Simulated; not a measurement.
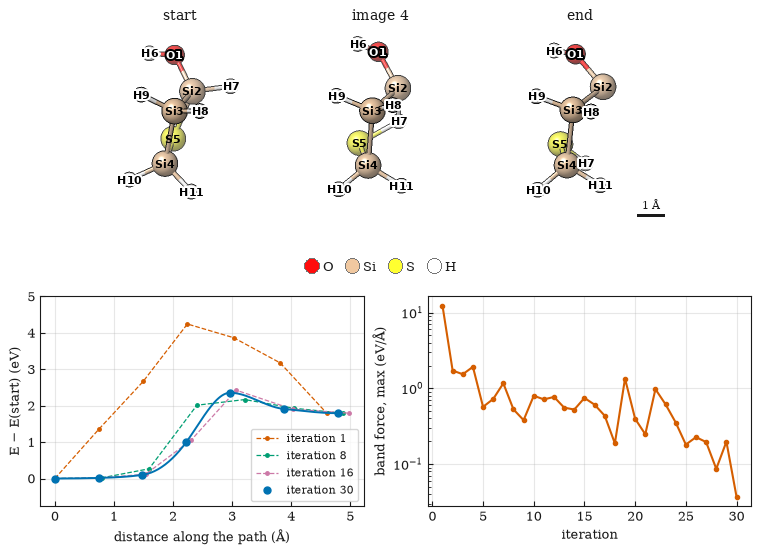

A nudged-elastic-band calculation for Si$_{3}$H$_{6}$SO. Images are numbered from 0 (start) to 6 (end). The plot follows the band through its iterations. Style: ball-and-stick. Shown from a free direction.

Level of theory: RKS B3LYP-D4/def2-SVP. Set-up: 5 movable images; climbing image; force threshold 0.05 eV/Å; iteration limit 60; starting path through a guess of the saddle point.

**How did the profile develop, and is the result final?**

The result is final at these settings. The band converged in 30 iterations. The largest component of the band force went from 12 to 0.037 eV/Å. The climbing image converged on the top of the path. Its vibrational analysis gives one imaginary mode (889i cm⁻¹), as a transition state must have. The first iteration put the highest image at 4.24 eV. Forward barrier 2.36 eV, backward barrier 0.56 eV, with image 4 at the top; the reaction energy is +1.79 eV.

Cost: 9.1 min on 2 threads of Arm Neoverse V1 (shared host), peak memory 0.29 GiB.
